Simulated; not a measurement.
## BH$_{2}$F: molecular dynamics (part 1 of 4)

The run: molecular dynamics of BH$_{2}$F. Method and program: RKS r2SCAN/def2-TZVP.

It belongs to a series of runs on one base structure; here: dynamics from the start.

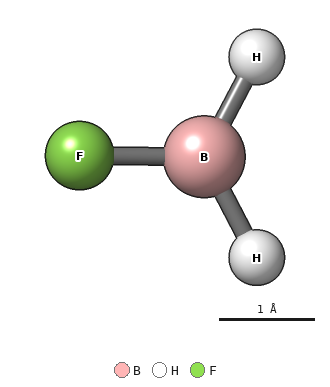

Figure 1. The structure as given in the input (ball-and-stick view, seen on its broad side). Bond lengths as drawn: B–F 1.32 Å and B–H 1.20 Å.

**Input file**
```yaml
crystal:
  periodic: [false, false, false]
  atoms:
    - { symbol: B, position_ang: [0.016557, 0.0, 0.009561] }
    - { symbol: H, position_ang: [-0.031107, 0.0, 1.205783] }
    - { symbol: H, position_ang: [1.028681, 0.0, -0.629832] }
    - { symbol: F, position_ang: [-1.12673, 0.0, -0.650512] }
basis:
  gaussian: { orbitals: def2-TZVP }
hamiltonian:
  xc: r2scan
md:
  timestep: 0.25
  n_steps: 250
  ensemble: nvt_langevin
  temperature: 200.0
  initial_velocities: maxwell_boltzmann
  seed: 52391
  friction: 0.005
```

Run on 2 threads of Intel Xeon (Sapphire Rapids), 64 GiB of memory available, shared host.

Launch command:
```bash
dft run input.yaml --threads 2 --pin off --max-ram 3072MiB --backend cpu --events-out ev --progress --plain --runs-dir out
```

**The program's output**
```
Engine: dft, x86_64-unknown-linux-gnu
Functional definition: r2SCAN
  parameter k0 = 0.174
  parameter k1 = 0.065
  parameter a1 = 4.9479
  exchange = r2scan_x(k0 = k0, k1 = k1, a1 = a1)
  correlation = r2scan_c
413 factors; their error is unknown
mean field evaluation 1: about -3425.1269 eV, gradient 2.7e1 eV
mean field evaluation 2: about -3424.4070 eV, gradient 3.8e1 eV
mean field evaluation 4: about -3426.3083 eV, gradient 7.8e-1 eV
mean field evaluation 8: about -3426.3037 eV, gradient 1.4e-1 eV
mean field evaluation 16: about -3426.3037 eV, gradient 1.6e-5 eV
mean field -3426.30370321 eV, -125.9143386611 hartree, gradient 1.6e-5 eV, S^2 0.000000; 0 other end points of the search recorded, 0 dependent functions left out
the calculation of the forces begins
reference -3426.30371239 eV, -125.9143389983 hartree; 8, 8 occupied and 66, 66 virtual orbitals, 413 factors
md step     0: t =     0.00 fs  T =   150.0 K  F+E_penalty+E_count = -3426.30370321 eV  E_kin = 0.077556 eV  (26 SCF iters)
these checks for a lower state are left out or cut short: starts, cluster_reference, orbital_swaps, neighbouring_geometries, increment
413 factors; their error is unknown
mean field -3426.30336892 eV, -125.9143263758 hartree, gradient 1.5e-5 eV, S^2 0.000000; 0 other end points of the search recorded, 0 dependent functions left out
the calculation of the forces begins
reference -3426.30337809 eV, -125.9143267130 hartree; 8, 8 occupied and 66, 66 virtual orbitals, 413 factors
md step     1: t =     0.25 fs  T =   152.1 K  F+E_penalty+E_count = -3426.30336892 eV  E_kin = 0.078635 eV  (29 SCF iters)
[... from here on the SCF iterations and repeated set-up lines of each step are left out, up to the last step ...]
md step     2: t =     0.50 fs  T =   151.5 K  F+E_penalty+E_count = -3426.30227940 eV  E_kin = 0.078315 eV  (29 SCF iters)
md step     3: t =     0.75 fs  T =   152.2 K  F+E_penalty+E_count = -3426.30038537 eV  E_kin = 0.078691 eV  (29 SCF iters)
md step     4: t =     1.00 fs  T =   147.8 K  F+E_penalty+E_count = -3426.29774382 eV  E_kin = 0.076414 eV  (29 SCF iters)
md step     5: t =     1.25 fs  T =   142.4 K  F+E_penalty+E_count = -3426.29458894 eV  E_kin = 0.073618 eV  (29 SCF iters)
md step     6: t =     1.50 fs  T =   141.2 K  F+E_penalty+E_count = -3426.29095762 eV  E_kin = 0.072995 eV  (29 SCF iters)
md step     7: t =     1.75 fs  T =   139.8 K  F+E_penalty+E_count = -3426.28689507 eV  E_kin = 0.072257 eV  (29 SCF iters)
md step     8: t =     2.00 fs  T =   129.3 K  F+E_penalty+E_count = -3426.28282460 eV  E_kin = 0.066843 eV  (30 SCF iters)
md step     9: t =     2.25 fs  T =   126.0 K  F+E_penalty+E_count = -3426.27896353 eV  E_kin = 0.065143 eV  (30 SCF iters)
md step    10: t =     2.50 fs  T =   120.1 K  F+E_penalty+E_count = -3426.27548062 eV  E_kin = 0.062098 eV  (29 SCF iters)
md step    11: t =     2.75 fs  T =   119.2 K  F+E_penalty+E_count = -3426.27270349 eV  E_kin = 0.061609 eV  (22 SCF iters)
md step    12: t =     3.00 fs  T =   116.7 K  F+E_penalty+E_count = -3426.27072091 eV  E_kin = 0.060331 eV  (22 SCF iters)
md step    13: t =     3.25 fs  T =   122.7 K  F+E_penalty+E_count = -3426.26954028 eV  E_kin = 0.063455 eV  (20 SCF iters)
md step    14: t =     3.50 fs  T =   120.4 K  F+E_penalty+E_count = -3426.26916067 eV  E_kin = 0.062226 eV  (20 SCF iters)
md step    15: t =     3.75 fs  T =   116.4 K  F+E_penalty+E_count = -3426.26979064 eV  E_kin = 0.060165 eV  (22 SCF iters)
md step    16: t =     4.00 fs  T =   122.2 K  F+E_penalty+E_count = -3426.27144666 eV  E_kin = 0.063162 eV  (22 SCF iters)
md step    17: t =     4.25 fs  T =   124.1 K  F+E_penalty+E_count = -3426.27380396 eV  E_kin = 0.064173 eV  (22 SCF iters)
md step    18: t =     4.50 fs  T =   120.9 K  F+E_penalty+E_count = -3426.27672125 eV  E_kin = 0.062524 eV  (21 SCF iters)
md step    19: t =     4.75 fs  T =   123.4 K  F+E_penalty+E_count = -3426.27986994 eV  E_kin = 0.063813 eV  (22 SCF iters)
md step    20: t =     5.00 fs  T =   134.3 K  F+E_penalty+E_count = -3426.28310019 eV  E_kin = 0.069419 eV  (24 SCF iters)
md step    21: t =     5.25 fs  T =   134.8 K  F+E_penalty+E_count = -3426.28628426 eV  E_kin = 0.069677 eV  (21 SCF iters)
md step    22: t =     5.50 fs  T =   136.5 K  F+E_penalty+E_count = -3426.28911469 eV  E_kin = 0.070591 eV  (29 SCF iters)
md step    23: t =     5.75 fs  T =   150.1 K  F+E_penalty+E_count = -3426.29164562 eV  E_kin = 0.077628 eV  (30 SCF iters)
md step    24: t =     6.00 fs  T =   154.1 K  F+E_penalty+E_count = -3426.29383277 eV  E_kin = 0.079667 eV  (30 SCF iters)
md step    25: t =     6.25 fs  T =   158.1 K  F+E_penalty+E_count = -3426.29544900 eV  E_kin = 0.081741 eV  (29 SCF iters)
md step    26: t =     6.50 fs  T =   153.7 K  F+E_penalty+E_count = -3426.29639729 eV  E_kin = 0.079472 eV  (29 SCF iters)
md step    27: t =     6.75 fs  T =   155.7 K  F+E_penalty+E_count = -3426.29661698 eV  E_kin = 0.080502 eV  (29 SCF iters)
md step    28: t =     7.00 fs  T =   158.6 K  F+E_penalty+E_count = -3426.29600731 eV  E_kin = 0.082003 eV  (29 SCF iters)
md step    29: t =     7.25 fs  T =   154.6 K  F+E_penalty+E_count = -3426.29465910 eV  E_kin = 0.079914 eV  (29 SCF iters)
md step    30: t =     7.50 fs  T =   145.4 K  F+E_penalty+E_count = -3426.29268153 eV  E_kin = 0.075177 eV  (29 SCF iters)
md step    31: t =     7.75 fs  T =   136.8 K  F+E_penalty+E_count = -3426.29015405 eV  E_kin = 0.070731 eV  (30 SCF iters)
md step    32: t =     8.00 fs  T =   130.6 K  F+E_penalty+E_count = -3426.28734492 eV  E_kin = 0.067541 eV  (29 SCF iters)
md step    33: t =     8.25 fs  T =   123.9 K  F+E_penalty+E_count = -3426.28438010 eV  E_kin = 0.064064 eV  (22 SCF iters)
md step    34: t =     8.50 fs  T =   120.4 K  F+E_penalty+E_count = -3426.28126122 eV  E_kin = 0.062256 eV  (22 SCF iters)
md step    35: t =     8.75 fs  T =   115.6 K  F+E_penalty+E_count = -3426.27821109 eV  E_kin = 0.059745 eV  (22 SCF iters)
md step    36: t =     9.00 fs  T =   108.8 K  F+E_penalty+E_count = -3426.27543979 eV  E_kin = 0.056266 eV  (22 SCF iters)
md step    37: t =     9.25 fs  T =   107.6 K  F+E_penalty+E_count = -3426.27307913 eV  E_kin = 0.055613 eV  (21 SCF iters)
md step    38: t =     9.50 fs  T =   111.5 K  F+E_penalty+E_count = -3426.27127887 eV  E_kin = 0.057673 eV  (21 SCF iters)
md step    39: t =     9.75 fs  T =   114.5 K  F+E_penalty+E_count = -3426.26998062 eV  E_kin = 0.059218 eV  (24 SCF iters)
md step    40: t =    10.00 fs  T =   112.8 K  F+E_penalty+E_count = -3426.26922089 eV  E_kin = 0.058303 eV  (22 SCF iters)
md step    41: t =    10.25 fs  T =   116.9 K  F+E_penalty+E_count = -3426.26926659 eV  E_kin = 0.060432 eV  (20 SCF iters)
md step    42: t =    10.50 fs  T =   121.5 K  F+E_penalty+E_count = -3426.27024333 eV  E_kin = 0.062840 eV  (20 SCF iters)
md step    43: t =    10.75 fs  T =   128.6 K  F+E_penalty+E_count = -3426.27199772 eV  E_kin = 0.066505 eV  (21 SCF iters)
md step    44: t =    11.00 fs  T =   127.6 K  F+E_penalty+E_count = -3426.27428457 eV  E_kin = 0.065981 eV  (21 SCF iters)
md step    45: t =    11.25 fs  T =   128.2 K  F+E_penalty+E_count = -3426.27707824 eV  E_kin = 0.066303 eV  (29 SCF iters)
md step    46: t =    11.50 fs  T =   129.1 K  F+E_penalty+E_count = -3426.28038449 eV  E_kin = 0.066771 eV  (30 SCF iters)
md step    47: t =    11.75 fs  T =   140.1 K  F+E_penalty+E_count = -3426.28394087 eV  E_kin = 0.072429 eV  (30 SCF iters)
md step    48: t =    12.00 fs  T =   142.9 K  F+E_penalty+E_count = -3426.28754634 eV  E_kin = 0.073861 eV  (29 SCF iters)
md step    49: t =    12.25 fs  T =   151.3 K  F+E_penalty+E_count = -3426.29109487 eV  E_kin = 0.078224 eV  (29 SCF iters)
md step    50: t =    12.50 fs  T =   155.3 K  F+E_penalty+E_count = -3426.29438022 eV  E_kin = 0.080290 eV  (29 SCF iters)
md step    51: t =    12.75 fs  T =   152.3 K  F+E_penalty+E_count = -3426.29720629 eV  E_kin = 0.078735 eV  (29 SCF iters)
md step    52: t =    13.00 fs  T =   167.6 K  F+E_penalty+E_count = -3426.29956845 eV  E_kin = 0.086632 eV  (29 SCF iters)
md step    53: t =    13.25 fs  T =   176.0 K  F+E_penalty+E_count = -3426.30137536 eV  E_kin = 0.091003 eV  (29 SCF iters)
md step    54: t =    13.50 fs  T =   174.6 K  F+E_penalty+E_count = -3426.30252114 eV  E_kin = 0.090296 eV  (30 SCF iters)
md step    55: t =    13.75 fs  T =   164.9 K  F+E_penalty+E_count = -3426.30297432 eV  E_kin = 0.085244 eV  (30 SCF iters)
md step    56: t =    14.00 fs  T =   167.8 K  F+E_penalty+E_count = -3426.30273718 eV  E_kin = 0.086757 eV  (30 SCF iters)
md step    57: t =    14.25 fs  T =   175.7 K  F+E_penalty+E_count = -3426.30185992 eV  E_kin = 0.090820 eV  (24 SCF iters)
md step    58: t =    14.50 fs  T =   174.2 K  F+E_penalty+E_count = -3426.30043435 eV  E_kin = 0.090057 eV  (29 SCF iters)
md step    59: t =    14.75 fs  T =   170.5 K  F+E_penalty+E_count = -3426.29854779 eV  E_kin = 0.088171 eV  (29 SCF iters)
md step    60: t =    15.00 fs  T =   155.6 K  F+E_penalty+E_count = -3426.29633251 eV  E_kin = 0.080430 eV  (29 SCF iters)
md step    61: t =    15.25 fs  T =   149.3 K  F+E_penalty+E_count = -3426.29392864 eV  E_kin = 0.077175 eV  (29 SCF iters)
md step    62: t =    15.50 fs  T =   138.1 K  F+E_penalty+E_count = -3426.29157088 eV  E_kin = 0.071379 eV  (29 SCF iters)
md step    63: t =    15.75 fs  T =   127.6 K  F+E_penalty+E_count = -3426.28950422 eV  E_kin = 0.065967 eV  (29 SCF iters)
md step    64: t =    16.00 fs  T =   127.4 K  F+E_penalty+E_count = -3426.28775839 eV  E_kin = 0.065850 eV  (22 SCF iters)
md step    65: t =    16.25 fs  T =   129.0 K  F+E_penalty+E_count = -3426.28635884 eV  E_kin = 0.066704 eV  (22 SCF iters)
md step    66: t =    16.50 fs  T =   126.7 K  F+E_penalty+E_count = -3426.28519640 eV  E_kin = 0.065514 eV  (22 SCF iters)
md step    67: t =    16.75 fs  T =   120.4 K  F+E_penalty+E_count = -3426.28427490 eV  E_kin = 0.062251 eV  (21 SCF iters)
md step    68: t =    17.00 fs  T =   123.3 K  F+E_penalty+E_count = -3426.28396029 eV  E_kin = 0.063764 eV  (20 SCF iters)
md step    69: t =    17.25 fs  T =   122.2 K  F+E_penalty+E_count = -3426.28443150 eV  E_kin = 0.063201 eV  (21 SCF iters)
md step    70: t =    17.50 fs  T =   122.4 K  F+E_penalty+E_count = -3426.28562753 eV  E_kin = 0.063293 eV  (21 SCF iters)
md step    71: t =    17.75 fs  T =   118.7 K  F+E_penalty+E_count = -3426.28733065 eV  E_kin = 0.061397 eV  (21 SCF iters)
md step    72: t =    18.00 fs  T =   123.8 K  F+E_penalty+E_count = -3426.28941669 eV  E_kin = 0.064023 eV  (21 SCF iters)
md step    73: t =    18.25 fs  T =   130.3 K  F+E_penalty+E_count = -3426.29162245 eV  E_kin = 0.067386 eV  (22 SCF iters)
md step    74: t =    18.50 fs  T =   135.3 K  F+E_penalty+E_count = -3426.29369523 eV  E_kin = 0.069946 eV  (22 SCF iters)
md step    75: t =    18.75 fs  T =   140.7 K  F+E_penalty+E_count = -3426.29555483 eV  E_kin = 0.072735 eV  (30 SCF iters)
md step    76: t =    19.00 fs  T =   140.3 K  F+E_penalty+E_count = -3426.29701223 eV  E_kin = 0.072522 eV  (30 SCF iters)
md step    77: t =    19.25 fs  T =   150.7 K  F+E_penalty+E_count = -3426.29798310 eV  E_kin = 0.077896 eV  (24 SCF iters)
md step    78: t =    19.50 fs  T =   153.6 K  F+E_penalty+E_count = -3426.29843684 eV  E_kin = 0.079415 eV  (29 SCF iters)
md step    79: t =    19.75 fs  T =   151.3 K  F+E_penalty+E_count = -3426.29833891 eV  E_kin = 0.078238 eV  (30 SCF iters)
md step    80: t =    20.00 fs  T =   152.4 K  F+E_penalty+E_count = -3426.29768071 eV  E_kin = 0.078791 eV  (29 SCF iters)
md step    81: t =    20.25 fs  T =   142.2 K  F+E_penalty+E_count = -3426.29649050 eV  E_kin = 0.073518 eV  (29 SCF iters)
md step    82: t =    20.50 fs  T =   144.1 K  F+E_penalty+E_count = -3426.29483618 eV  E_kin = 0.074485 eV  (29 SCF iters)
md step    83: t =    20.75 fs  T =   149.4 K  F+E_penalty+E_count = -3426.29265190 eV  E_kin = 0.077263 eV  (30 SCF iters)
md step    84: t =    21.00 fs  T =   149.8 K  F+E_penalty+E_count = -3426.29002536 eV  E_kin = 0.077451 eV  (30 SCF iters)
md step    85: t =    21.25 fs  T =   140.8 K  F+E_penalty+E_count = -3426.28720172 eV  E_kin = 0.072795 eV  (29 SCF iters)
md step    86: t =    21.50 fs  T =   143.5 K  F+E_penalty+E_count = -3426.28433939 eV  E_kin = 0.074213 eV  (21 SCF iters)
md step    87: t =    21.75 fs  T =   133.4 K  F+E_penalty+E_count = -3426.28147457 eV  E_kin = 0.068959 eV  (21 SCF iters)
md step    88: t =    22.00 fs  T =   126.1 K  F+E_penalty+E_count = -3426.27881038 eV  E_kin = 0.065224 eV  (22 SCF iters)
md step    89: t =    22.25 fs  T =   130.4 K  F+E_penalty+E_count = -3426.27655725 eV  E_kin = 0.067423 eV  (22 SCF iters)
md step    90: t =    22.50 fs  T =   121.9 K  F+E_penalty+E_count = -3426.27473922 eV  E_kin = 0.063018 eV  (22 SCF iters)
md step    91: t =    22.75 fs  T =   123.4 K  F+E_penalty+E_count = -3426.27332813 eV  E_kin = 0.063814 eV  (22 SCF iters)
md step    92: t =    23.00 fs  T =   117.4 K  F+E_penalty+E_count = -3426.27245280 eV  E_kin = 0.060680 eV  (22 SCF iters)
md step    93: t =    23.25 fs  T =   121.9 K  F+E_penalty+E_count = -3426.27228396 eV  E_kin = 0.063044 eV  (22 SCF iters)
md step    94: t =    23.50 fs  T =   129.1 K  F+E_penalty+E_count = -3426.27271389 eV  E_kin = 0.066733 eV  (20 SCF iters)
md step    95: t =    23.75 fs  T =   127.0 K  F+E_penalty+E_count = -3426.27372319 eV  E_kin = 0.065684 eV  (21 SCF iters)
md step    96: t =    24.00 fs  T =   129.1 K  F+E_penalty+E_count = -3426.27526548 eV  E_kin = 0.066770 eV  (21 SCF iters)
md step    97: t =    24.25 fs  T =   133.1 K  F+E_penalty+E_count = -3426.27729315 eV  E_kin = 0.068822 eV  (24 SCF iters)
md step    98: t =    24.50 fs  T =   139.6 K  F+E_penalty+E_count = -3426.27974977 eV  E_kin = 0.072203 eV  (30 SCF iters)
md step    99: t =    24.75 fs  T =   144.4 K  F+E_penalty+E_count = -3426.28250226 eV  E_kin = 0.074674 eV  (30 SCF iters)
md step   100: t =    25.00 fs  T =   148.1 K  F+E_penalty+E_count = -3426.28529917 eV  E_kin = 0.076566 eV  (30 SCF iters)
md step   101: t =    25.25 fs  T =   146.2 K  F+E_penalty+E_count = -3426.28797890 eV  E_kin = 0.075581 eV  (30 SCF iters)
md step   102: t =    25.50 fs  T =   147.8 K  F+E_penalty+E_count = -3426.29048616 eV  E_kin = 0.076393 eV  (29 SCF iters)
md step   103: t =    25.75 fs  T =   148.2 K  F+E_penalty+E_count = -3426.29274087 eV  E_kin = 0.076625 eV  (30 SCF iters)
md step   104: t =    26.00 fs  T =   158.0 K  F+E_penalty+E_count = -3426.29465975 eV  E_kin = 0.081687 eV  (29 SCF iters)
md step   105: t =    26.25 fs  T =   163.4 K  F+E_penalty+E_count = -3426.29612378 eV  E_kin = 0.084472 eV  (30 SCF iters)
md step   106: t =    26.50 fs  T =   170.2 K  F+E_penalty+E_count = -3426.29701999 eV  E_kin = 0.088006 eV  (30 SCF iters)
md step   107: t =    26.75 fs  T =   167.5 K  F+E_penalty+E_count = -3426.29728841 eV  E_kin = 0.086601 eV  (30 SCF iters)
md step   108: t =    27.00 fs  T =   173.1 K  F+E_penalty+E_count = -3426.29687444 eV  E_kin = 0.089477 eV  (30 SCF iters)
md step   109: t =    27.25 fs  T =   179.7 K  F+E_penalty+E_count = -3426.29575642 eV  E_kin = 0.092911 eV  (29 SCF iters)
md step   110: t =    27.50 fs  T =   177.3 K  F+E_penalty+E_count = -3426.29397231 eV  E_kin = 0.091659 eV  (29 SCF iters)
md step   111: t =    27.75 fs  T =   174.7 K  F+E_penalty+E_count = -3426.29153988 eV  E_kin = 0.090348 eV  (29 SCF iters)
md step   112: t =    28.00 fs  T =   159.5 K  F+E_penalty+E_count = -3426.28855926 eV  E_kin = 0.082459 eV  (29 SCF iters)
md step   113: t =    28.25 fs  T =   154.0 K  F+E_penalty+E_count = -3426.28528963 eV  E_kin = 0.079627 eV  (29 SCF iters)
md step   114: t =    28.50 fs  T =   146.8 K  F+E_penalty+E_count = -3426.28191167 eV  E_kin = 0.075890 eV  (25 SCF iters)
md step   115: t =    28.75 fs  T =   142.1 K  F+E_penalty+E_count = -3426.27871953 eV  E_kin = 0.073459 eV  (29 SCF iters)
md step   116: t =    29.00 fs  T =   136.2 K  F+E_penalty+E_count = -3426.27598800 eV  E_kin = 0.070425 eV  (29 SCF iters)
md step   117: t =    29.25 fs  T =   125.6 K  F+E_penalty+E_count = -3426.27380685 eV  E_kin = 0.064955 eV  (22 SCF iters)
md step   118: t =    29.50 fs  T =   118.2 K  F+E_penalty+E_count = -3426.27223504 eV  E_kin = 0.061112 eV  (21 SCF iters)
md step   119: t =    29.75 fs  T =   119.2 K  F+E_penalty+E_count = -3426.27122967 eV  E_kin = 0.061623 eV  (21 SCF iters)
md step   120: t =    30.00 fs  T =   118.9 K  F+E_penalty+E_count = -3426.27073247 eV  E_kin = 0.061496 eV  (22 SCF iters)
md step   121: t =    30.25 fs  T =   125.8 K  F+E_penalty+E_count = -3426.27086339 eV  E_kin = 0.065033 eV  (22 SCF iters)
md step   122: t =    30.50 fs  T =   126.3 K  F+E_penalty+E_count = -3426.27181255 eV  E_kin = 0.065317 eV  (22 SCF iters)
md step   123: t =    30.75 fs  T =   133.1 K  F+E_penalty+E_count = -3426.27339973 eV  E_kin = 0.068804 eV  (22 SCF iters)
md step   124: t =    31.00 fs  T =   138.8 K  F+E_penalty+E_count = -3426.27526712 eV  E_kin = 0.071781 eV  (22 SCF iters)
md step   125: t =    31.25 fs  T =   140.4 K  F+E_penalty+E_count = -3426.27718289 eV  E_kin = 0.072617 eV  (22 SCF iters)
md step   126: t =    31.50 fs  T =   149.7 K  F+E_penalty+E_count = -3426.27904714 eV  E_kin = 0.077379 eV  (30 SCF iters)
md step   127: t =    31.75 fs  T =   144.4 K  F+E_penalty+E_count = -3426.28088738 eV  E_kin = 0.074672 eV  (29 SCF iters)
md step   128: t =    32.00 fs  T =   145.0 K  F+E_penalty+E_count = -3426.28259752 eV  E_kin = 0.074962 eV  (29 SCF iters)
md step   129: t =    32.25 fs  T =   154.6 K  F+E_penalty+E_count = -3426.28388877 eV  E_kin = 0.079926 eV  (29 SCF iters)
md step   130: t =    32.50 fs  T =   166.2 K  F+E_penalty+E_count = -3426.28470223 eV  E_kin = 0.085940 eV  (29 SCF iters)
md step   131: t =    32.75 fs  T =   164.3 K  F+E_penalty+E_count = -3426.28505290 eV  E_kin = 0.084933 eV  (29 SCF iters)
md step   132: t =    33.00 fs  T =   158.4 K  F+E_penalty+E_count = -3426.28490455 eV  E_kin = 0.081907 eV  (29 SCF iters)
md step   133: t =    33.25 fs  T =   156.2 K  F+E_penalty+E_count = -3426.28426112 eV  E_kin = 0.080746 eV  (30 SCF iters)
md step   134: t =    33.50 fs  T =   147.9 K  F+E_penalty+E_count = -3426.28310450 eV  E_kin = 0.076494 eV  (24 SCF iters)
md step   135: t =    33.75 fs  T =   148.4 K  F+E_penalty+E_count = -3426.28144942 eV  E_kin = 0.076706 eV  (29 SCF iters)
md step   136: t =    34.00 fs  T =   150.5 K  F+E_penalty+E_count = -3426.27941756 eV  E_kin = 0.077794 eV  (29 SCF iters)
md step   137: t =    34.25 fs  T =   153.7 K  F+E_penalty+E_count = -3426.27709224 eV  E_kin = 0.079445 eV  (29 SCF iters)
md step   138: t =    34.50 fs  T =   144.9 K  F+E_penalty+E_count = -3426.27464936 eV  E_kin = 0.074919 eV  (22 SCF iters)
```

The r2SCAN/def2-TZVP dynamics run behind this (4 atoms in its input) took 3.1 min of wall time on 2 threads of Intel Xeon Platinum 8488C (Sapphire Rapids). The machine was shared with other jobs. The program was a development build.
